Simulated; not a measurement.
# States layer by layer in 1T-IrSe₂ under 1T-MnSTe

The density of states of 1T-IrSe₂ under 1T-MnSTe, projected onto the atoms of each layer (PBE-D3(BJ), 18 × 18 k-points in the plane). Symbols along the top name the layers, the dashed line is the Fermi level. The brightest or darkest 1 % of values share one colour.

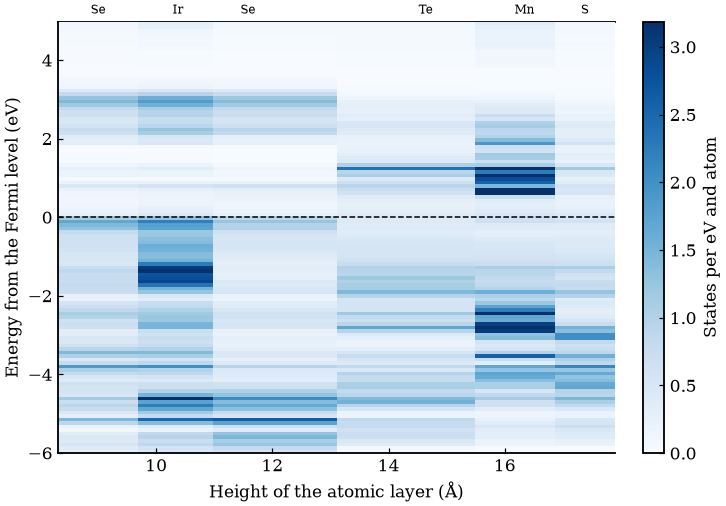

Within 1 eV of the Fermi level the Mn layer at 16.3 Å has the most states, 1.04 per eV and atom, and the S layer at 17.4 Å the fewest, 0.40. Spin–orbit coupling is left out. Both sheets share one cell in the plane, so at least one of them is strained.

Unless a measurement is named, the values are calculated.

Run time: 92 s on 4 threads of Arm Neoverse V1, shared host (SCF, bands and DOS, PBE-D3(BJ), spin-polarised, MnTeIrSe2S, 6 atoms, k-mesh 18×18×1, cutoff 420 eV).
